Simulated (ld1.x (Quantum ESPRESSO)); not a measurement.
**Pseudopotential generation for Rh: ultrasoft, PBEsol**

Task: generate the file, and judge it by its errors in other configurations, its logarithmic derivatives, its ghosts and its cutoff.

Method: ld1.x (Quantum ESPRESSO) 7.5, PBEsol, scalar-relativistic.

**1. Starting point**

Typed settings, in words:

```json
{
 "element": "rhodium (Rh, Z = 45)",
 "type": "ultrasoft",
 "frozen core": "[Ar] 3d10",
 "valence charge": "17",
 "reference configuration": "4s2 4p6 4d8 5s1 5p0",
 "partial waves": "4s (bound): rcut 1.35, rcutus 1.50 bohr; 5s (bound): rcut 1.35, rcutus 1.50 bohr; 4p (bound): rcut 1.45, rcutus 1.70 bohr; 5p (bound, empty): rcut 1.45, rcutus 1.70 bohr; 4d (bound): rcut 1.20, rcutus 1.40 bohr; 4d channel at 4.25 Ry: rcut 1.20, rcutus 1.40 bohr",
 "local potential": "all-electron potential smoothed inside 1.45 bohr (lloc = -1)",
 "core correction": "not asked for",
 "augmentation charge": "PSQ, inside the norm-conserving radii"
}
```

An earlier all-electron run gives the scale for the radii.

All-electron outer shells of the reference configuration (PBEsol, scalar-relativistic, ld1.x):

```tsv
shell	level (eV)	outermost node (bohr)	outermost maximum (bohr)
3p	-482.58	0.15	0.34
3d	-300.62	–	0.29
4s	-82.43	0.47	0.88
4p	-50.38	0.47	0.94
4d	-5.95	0.46	1.15
5s	-4.33	1.19	2.63
5p	-0.80	1.35	3.83
```

**2. The generation run**

The input, Rh.in:

```
 &input
   title='Rh', zed=45., rel=1, dft='PBESOL', iswitch=3,
   config='[Kr] 4d8 5s1 5p0',
   nld=3, rlderiv=1.85, eminld=-8.0, emaxld=5.0, deld=0.04
 /
 &inputp
   pseudotype=3, tm=.true., lloc=-1, rcloc=1.45,
   nlcc=.false.,
   which_augfun='PSQ', rmatch_augfun_nc=.true.,
   file_pseudopw='Rh.UPF', file_wfcaegen='ae.wfc', file_wfcncgen='nc.wfc', file_beta='beta', file_chi='chi', file_wfcusgen='us.wfc'
 /
6
4S  1  0   2.00   0.00  1.35  1.50  0.0
5S  2  0   1.00   0.00  1.35  1.50  0.0
4P  2  1   6.00   0.00  1.45  1.70  0.0
5P  3  1   0.00   0.00  1.45  1.70  0.0
4D  3  2   8.00   0.00  1.20  1.40  0.0
4D  3  2   0.00   4.25  1.20  1.40  0.0
 &test
   configts(1)='4s2 4p6 4d8 5s1 5p0'
 /
```

Started as:

```
$ ld1.x < Rh.in > Rh.out
```

Output in Rh.out (without the banner and most projector matrices):

```text
     Program LD1 v.7.5
     --------------------------- All-electron run ----------------------------

     Rh
     scalar relativistic calculation

     atomic number is 45.00
     dft =PBESOL   lsd =0 sic =0 latt =0  beta=0.20 tr2=1.0E-14
     Exchange-correlation= PBESOL
                           (   1   4  10   8   0   0   0)
     mesh =1233 r(mesh) =  98.82371 a.u. xmin = -7.00 dx = 0.01250
     1 Ry =  13.60569312 eV, c = 137.03599908

     n l     nl                  e(Ry)          e(Ha)          e(eV)
     1 0     1S 1( 2.00)     -1692.3408      -846.1704    -23025.4701
     2 0     2S 1( 2.00)      -245.3642      -122.6821     -3338.3503
     2 1     2P 1( 6.00)      -219.9373      -109.9687     -2992.3997
     3 0     3S 1( 2.00)       -43.8263       -21.9132      -596.2872
     3 1     3P 1( 6.00)       -35.4688       -17.7344      -482.5769
     4 0     4S 1( 2.00)        -6.0585        -3.0293       -82.4302
     4 1     4P 1( 6.00)        -3.7028        -1.8514       -50.3791
     3 2     3D 1(10.00)       -22.0950       -11.0475      -300.6180
     4 2     4D 1( 8.00)        -0.4375        -0.2188        -5.9529
     5 0     5S 1( 1.00)        -0.3179        -0.1589        -4.3251
     5 1     5P 1( 0.00)        -0.0585        -0.0292        -0.7959

     final scf error:  1.1E-15 reached in  31 iterations

     Etot =   -9563.456827 Ry,   -4781.728413 Ha, -130117.458778 eV

     Ekin =    9903.751052 Ry,    4951.875526 Ha,  134747.397586 eV
     Encl =  -23089.370755 Ry,  -11544.685378 Ha, -314146.892897 eV
     Eh   =    3894.323466 Ry,    1947.161733 Ha,   52984.969997 eV
     Exc  =    -272.160590 Ry,    -136.080295 Ha,   -3702.933464 eV

     normalization and overlap integrals

     s(1S/1S) =  1.000000  <r> =   0.0326  <r2> =    0.0014  r(max) =   0.0211
     s(2S/2S) =  1.000000  <r> =   0.1420  <r2> =    0.0238  r(max) =   0.1201
     s(2P/2P) =  1.000000  <r> =   0.1237  <r2> =    0.0187  r(max) =   0.0959
     s(3S/3S) =  1.000000  <r> =   0.3909  <r2> =    0.1749  r(max) =   0.3520
     s(3P/3P) =  1.000000  <r> =   0.3907  <r2> =    0.1774  r(max) =   0.3433
     s(4S/4S) =  1.000000  <r> =   0.9800  <r2> =    1.0893  r(max) =   0.8766
     s(4P/4P) =  1.000000  <r> =   1.0819  <r2> =    1.3439  r(max) =   0.9449
     s(3D/3D) =  1.000000  <r> =   0.3705  <r2> =    0.1641  r(max) =   0.2918
     s(4D/4D) =  1.000000  <r> =   1.5931  <r2> =    3.1778  r(max) =   1.1541
     s(5S/5S) =  1.000000  <r> =   3.2747  <r2> =   12.4536  r(max) =   2.6336
     s(5P/5P) =  1.000000  <r> =   5.2780  <r2> =   33.9225  r(max) =   3.8318

     ------------------------ End of All-electron run ------------------------

     --------------------- Generating US pseudopotential ---------------------

      Generating local potential from pseudized AE potential:
      Matching radius rcloc =   1.4500

      Local pseudo, rcloc= 1.445 Estimated cut-off energy=    12.12 Ry
      Wfc-us  4S rcutus= 1.482  Estimated cut-off energy=    24.60 Ry
      Wfc-us  5S rcutus= 1.482  Estimated cut-off energy=    48.57 Ry
      Wfc-us  4P rcutus= 1.679  Estimated cut-off energy=    30.10 Ry
      Wfc-us  5P rcutus= 1.679  Estimated cut-off energy=    55.08 Ry
      Wfc-us  4D rcutus= 1.410  Estimated cut-off energy=    57.00 Ry
      Wfc-us  4D rcutus= 1.410  Estimated cut-off energy=    84.51 Ry

     Q pseudized with Bessel functions
     Expected ecutrho=     287.6915 due to l1=  2   l2=  2

     ------------------- End of pseudopotential generation -------------------

     [... the all-electron block is printed once more ...]


     Computing logarithmic derivative in   1.84431
     Computing logarithmic derivative in   1.84431
     Computing the partial wave expansion
     R is outside the sphere for l=    0 j= 0.00
     R is outside the sphere for l=    0 j= 0.00
     R is outside the sphere for l=    1 j= 0.00
     R is outside the sphere for l=    1 j= 0.00
     R is outside the sphere for l=    2 j= 0.00
     R is outside the sphere for l=    2 j= 0.00

     ---------------------- Testing the pseudopotential ----------------------

     Rh
     scalar relativistic calculation

     atomic number is 45.00   valence charge is 17.00
     dft =PBESOL   lsd =0 sic =0 latt =0  beta=0.20 tr2=1.0E-14
     mesh =1233 r(mesh) =  98.82371 xmin = -7.00 dx = 0.01250

     n l     nl             e AE (Ry)        e PS (Ry)    De AE-PS (Ry)
     1 0     4S   1( 2.00)       -6.05851       -6.05849       -0.00002
     2 1     4P   1( 6.00)       -3.70279       -3.70278       -0.00001
     3 2     4D   1( 8.00)       -0.43753       -0.43751       -0.00001
     2 0     5S   1( 1.00)       -0.31789       -0.31788       -0.00001
     3 1     5P   1( 0.00)       -0.05850       -0.05850       -0.00000

     eps = 4.5E-15  iter =  7

     Etot =   -9563.456827 Ry,   -4781.728413 Ha, -130117.458778 eV
     Etotps =  -224.069391 Ry,    -112.034695 Ha,   -3048.619370 eV

     Ekin =      79.100070 Ry,      39.550035 Ha,    1076.211274 eV
     Encl =    -489.898589 Ry,    -244.949295 Ha,   -6665.409867 eV
     Ehrt =     192.756194 Ry,      96.378097 Ha,    2622.581618 eV
     Ecxc =     -22.094370 Ry,     -11.047185 Ha,    -300.609220 eV
     Epseu=      16.067305 Ry,       8.033653 Ha,     218.606825 eV

     ---------------------- End of pseudopotential test ----------------------
```

It took 2.1 s on 1 thread of Neoverse-V1, shared host. (Generation and the later configuration tests together.)

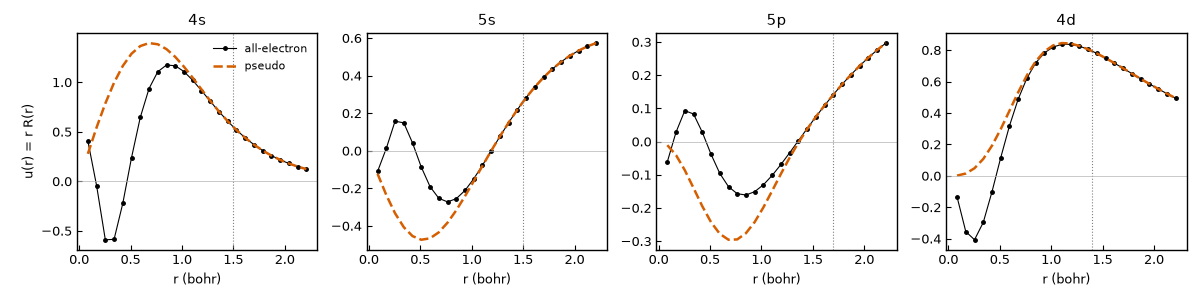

All-electron and pseudo partial waves (4s, 5s, 5p, 4d), with the matching radii dotted. The curves join 26 sampled radii, too few to resolve the innermost nodes.

**3. Testing the new file in other configurations**

The input, Rh.test.in:

```
 &input
   title='Rh', zed=45., rel=1, dft='PBESOL', iswitch=2,
   config='[Kr] 4d8 5s1 5p0'
 /
 &test
   file_pseudo='Rh.UPF', nconf=8,
   configts(1)='4s2 4p6 4d8 5s1 5p0',
   configts(2)='4s2 4p6 4d8 5s0 5p0',
   configts(3)='4s2 4p6 4d7 5s0 5p0',
   configts(4)='4s2 4p6 4d6 5s0 5p0',
   configts(5)='4s2 4p6 4d9 5s0 5p0',
   configts(6)='4s2 4p6 4d5 5s0 5p0',
   configts(7)='4s2 4p6 4d8 5s0 5p1',
   configts(8)='4s2 4p6 4d8 5s0.5 5p0'
 /
```

Started as:

```
$ ld1.x < Rh.test.in > Rh.test.out
```

Rh.test.out, the pseudopotential blocks:

```text
     ---------------------- Testing the pseudopotential ----------------------

     Rh
     scalar relativistic calculation

     atomic number is 45.00   valence charge is 17.00
     dft =PBESOL   lsd =0 sic =0 latt =0  beta=0.20 tr2=1.0E-14
     mesh =1233 r(mesh) =  98.82371 xmin = -7.00 dx = 0.01250

     n l     nl             e AE (Ry)        e PS (Ry)    De AE-PS (Ry)
     1 0     4S   1( 2.00)       -6.05851       -6.05849       -0.00002
     2 1     4P   1( 6.00)       -3.70279       -3.70278       -0.00001
     3 2     4D   1( 8.00)       -0.43753       -0.43751       -0.00001
     2 0     5S   1( 1.00)       -0.31789       -0.31788       -0.00001
     3 1     5P   1( 0.00)       -0.05850       -0.05850       -0.00000

     eps = 4.5E-15  iter = 23

     Etot =   -9563.456827 Ry,   -4781.728413 Ha, -130117.458778 eV
     Etotps =  -224.069391 Ry,    -112.034696 Ha,   -3048.619374 eV

     Ekin =      79.100069 Ry,      39.550035 Ha,    1076.211270 eV
     Encl =    -489.898590 Ry,    -244.949295 Ha,   -6665.409871 eV
     Ehrt =     192.756194 Ry,      96.378097 Ha,    2622.581620 eV
     Ecxc =     -22.094370 Ry,     -11.047185 Ha,    -300.609220 eV
     Epseu=      16.067305 Ry,       8.033653 Ha,     218.606825 eV

     ---------------------- End of pseudopotential test ----------------------

     ---------------------- Testing the pseudopotential ----------------------

     Rh
     [...]
     n l     nl             e AE (Ry)        e PS (Ry)    De AE-PS (Ry)
     1 0     4S   1( 2.00)       -6.62286       -6.62409        0.00123
     2 1     4P   1( 6.00)       -4.26980       -4.27138        0.00158
     3 2     4D   1( 8.00)       -0.99860       -0.99864        0.00004
     2 0     5S   1( 0.00)       -0.78932       -0.78941        0.00009
     3 1     5P   1( 0.00)       -0.44685       -0.44665       -0.00020

     eps = 5.3E-15  iter = 32

     Etot =   -9562.908409 Ry,   -4781.454204 Ha, -130109.997170 eV
     Etotps =  -223.520843 Ry,    -111.760421 Ha,   -3041.155992 eV
     dEtot_ae =       0.548418 Ry
     dEtot_ps =       0.548548 Ry,   Delta E=      -0.000130 Ry

     [...]
     ---------------------- End of pseudopotential test ----------------------

     ---------------------- Testing the pseudopotential ----------------------

     Rh
     [...]
     n l     nl             e AE (Ry)        e PS (Ry)    De AE-PS (Ry)
     1 0     4S   1( 2.00)       -7.59734       -7.59913        0.00179
     2 1     4P   1( 6.00)       -5.23197       -5.23542        0.00345
     3 2     4D   1( 7.00)       -1.89154       -1.89175        0.00020
     2 0     5S   1( 0.00)       -1.44012       -1.44045        0.00032
     3 1     5P   1( 0.00)       -1.00206       -1.00133       -0.00072

     eps = 7.2E-15  iter = 37

     Etot =   -9561.474493 Ry,   -4780.737246 Ha, -130090.487750 eV
     Etotps =  -222.086748 Ry,    -111.043374 Ha,   -3021.644138 eV
     dEtot_ae =       1.982334 Ry
     dEtot_ps =       1.982643 Ry,   Delta E=      -0.000309 Ry

     [...]
     ---------------------- End of pseudopotential test ----------------------

     ---------------------- Testing the pseudopotential ----------------------

     Rh
     [...]
     n l     nl             e AE (Ry)        e PS (Ry)    De AE-PS (Ry)
     1 0     4S   1( 2.00)       -8.70506       -8.70864        0.00358
     2 1     4P   1( 6.00)       -6.32135       -6.32990        0.00855  !
     3 2     4D   1( 6.00)       -2.90273       -2.90332        0.00059
     2 0     5S   1( 0.00)       -2.17266       -2.17362        0.00096
     3 1     5P   1( 0.00)       -1.64950       -1.64670       -0.00279

     eps = 6.3E-15  iter = 27

     Etot =   -9559.086323 Ry,   -4779.543161 Ha, -130057.995043 eV
     Etotps =  -219.698023 Ry,    -109.849011 Ha,   -2989.143874 eV
     dEtot_ae =       4.370504 Ry
     dEtot_ps =       4.371369 Ry,   Delta E=      -0.000865 Ry

     [...]
     ---------------------- End of pseudopotential test ----------------------

     ---------------------- Testing the pseudopotential ----------------------

     Rh
     [...]
     n l     nl             e AE (Ry)        e PS (Ry)    De AE-PS (Ry)
     1 0     4S   1( 2.00)       -5.83098       -5.83228        0.00130
     2 1     4P   1( 6.00)       -3.48357       -3.48534        0.00177
     3 2     4D   1( 9.00)       -0.26428       -0.26422       -0.00006
     2 0     5S   1( 0.00)       -0.24575       -0.24578        0.00003
     3 1     5P   1( 0.00)       -0.02460       -0.02455       -0.00005

     eps = 3.0E-15  iter = 17

     Etot =   -9563.523933 Ry,   -4781.761966 Ha, -130118.371803 eV
     Etotps =  -224.136334 Ry,    -112.068167 Ha,   -3049.530183 eV
     dEtot_ae =      -0.067106 Ry
     dEtot_ps =      -0.066943 Ry,   Delta E=      -0.000163 Ry

     [...]
     ---------------------- End of pseudopotential test ----------------------

     ---------------------- Testing the pseudopotential ----------------------

     Rh
     [...]
     n l     nl             e AE (Ry)        e PS (Ry)    De AE-PS (Ry)
     1 0     4S   1( 2.00)       -9.91877       -9.92634        0.00757  !
     2 1     4P   1( 6.00)       -7.51166       -7.52979        0.01813  !
     3 2     4D   1( 5.00)       -4.01052       -4.01221        0.00169
     2 0     5S   1( 0.00)       -2.97360       -2.97603        0.00243
     3 1     5P   1( 0.00)       -2.37251       -2.36421       -0.00830  !

     eps = 2.9E-15  iter = 17

     Etot =   -9555.637451 Ry,   -4777.818726 Ha, -130011.070758 eV
     Etotps =  -216.247734 Ry,    -108.123867 Ha,   -2942.200307 eV
     dEtot_ae =       7.819375 Ry
     dEtot_ps =       7.821657 Ry,   Delta E=      -0.002282 Ry

     [...]
     ---------------------- End of pseudopotential test ----------------------

     ---------------------- Testing the pseudopotential ----------------------

     Rh
     [...]
     n l     nl             e AE (Ry)        e PS (Ry)    De AE-PS (Ry)
     1 0     4S   1( 2.00)       -6.18756       -6.19063        0.00307
     2 1     4P   1( 6.00)       -3.83306       -3.83755        0.00449
     3 2     4D   1( 8.00)       -0.56306       -0.56345        0.00039
     2 0     5S   1( 0.00)       -0.40422       -0.40465        0.00043
     3 1     5P   1( 1.00)       -0.12524       -0.12514       -0.00010

     eps = 8.1E-15  iter = 17

     Etot =   -9563.187491 Ry,   -4781.593746 Ha, -130113.794281 eV
     Etotps =  -223.799790 Ry,    -111.899895 Ha,   -3044.951262 eV
     dEtot_ae =       0.269336 Ry
     dEtot_ps =       0.269601 Ry,   Delta E=      -0.000266 Ry

     [...]
     ---------------------- End of pseudopotential test ----------------------

     ---------------------- Testing the pseudopotential ----------------------

     Rh
     [...]
     n l     nl             e AE (Ry)        e PS (Ry)    De AE-PS (Ry)
     1 0     4S   1( 2.00)       -6.32845       -6.32894        0.00049
     2 1     4P   1( 6.00)       -3.97408       -3.97469        0.00061
     3 2     4D   1( 8.00)       -0.70687       -0.70686       -0.00001
     2 0     5S   1( 0.50)       -0.54600       -0.54602        0.00002
     3 1     5P   1( 0.00)       -0.24226       -0.24219       -0.00007

     eps = 9.0E-15  iter = 17

     Etot =   -9563.241623 Ry,   -4781.620811 Ha, -130114.530783 eV
     Etotps =  -223.854142 Ry,    -111.927071 Ha,   -3045.690757 eV
     dEtot_ae =       0.215204 Ry
     dEtot_ps =       0.215249 Ry,   Delta E=      -0.000046 Ry

     [...]
     ---------------------- End of pseudopotential test ----------------------
```

Excitation and ionisation energies from 4s2 4p6 4d8 5s1 5p0, with the error of the potential.

| valence configuration | charge | ΔE all-electron (eV) | error AE − PS (meV) |
| --- | --- | --- | --- |
| 4s2 4p6 4d8 5s0 5p0 | +1 | 7.462 | -1.8 |
| 4s2 4p6 4d7 5s0 5p0 | +2 | 26.971 | -4.2 |
| 4s2 4p6 4d6 5s0 5p0 | +3 | 59.464 | -12 |
| 4s2 4p6 4d9 5s0 5p0 | 0 | -0.913 | -2.2 |
| 4s2 4p6 4d5 5s0 5p0 | +4 | 106.388 | -31 |
| 4s2 4p6 4d8 5s0 5p1 | 0 | 3.665 | -3.6 |
| 4s2 4p6 4d8 5s0.5 5p0 | +0.5 | 2.928 | -0.6 |

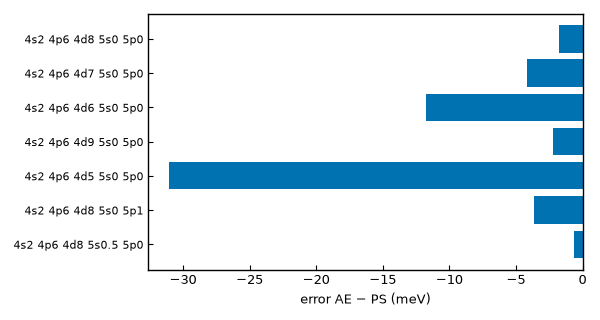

Error of the potential in each test configuration.

**4. Does it scatter like the atom?**

Taken from the files of the generation run. The phase is arctan(r·u′/u) with u = r·R, unwrapped, with energies in Ry. A pole is an energy at which the radial function vanishes at the test radius. The pseudo phase is shifted by a multiple of π to meet the all-electron one at the reference energy. Levels narrower than the energy grid can be missing from the poles. Left out: s, p, where the overlap operator is not positive , so their phases aren't trusted. The last column is the largest difference on the grid between −1 and +1 Ry.

```tsv
channel	radius (bohr)	reference (Ry)	poles AE	poles PS	window around the reference with phases within 0.05 rad (Ry)	largest difference near zero (rad)
d	1.84	-0.44	1.09	1.09	the whole range	0.000
```

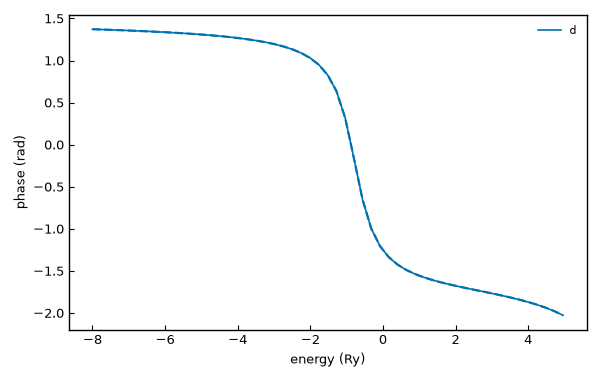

Phases by channel: all-electron solid, pseudo dashed.

**5. Cutoff and ghost test in a Bessel basis**

A separate test, outside the generator: the pseudo-atom's Hamiltonian at the reference potential is diagonalised in spherical Bessel functions j_l(qr) that vanish at 20 bohr, with q² up to the cutoff.

No cutoffs are read. The overlap operator is not positive in s, p (lowest eigenvalue -0.631), so the test is not defined there. The ghost test is not conclusive.

**6. Summary of results**

```
                                                quantity                             value
                                                 cutoffs                    not determined
                                            bound ghosts                    not determined
                            largest test error (AE − PS)  -31 meV, for 4s2 4p6 4d5 5s0 5p0
largest phase difference near zero energy, channels read                         0.000 rad
         lowest eigenvalue of the overlap (Bessel basis)                        -0.631 (s)
               density cutoff estimated by the generator                            288 Ry
```

The overlap operator is not positive definite in s, p, so a plane-wave run would break down once the basis is large enough. By total energies transferability is fair: the largest error is 31 meV on 106.4 eV, for 4s2 4p6 4d5 5s0 5p0. That test lies far up in energy; among those under 40 eV, nearer to bonding, the largest error is 4.2 meV. No cutoffs are read. Ghosts could not be judged. Near zero energy the phases of the channels with partial waves that could be evaluated agree within 0.001 rad.
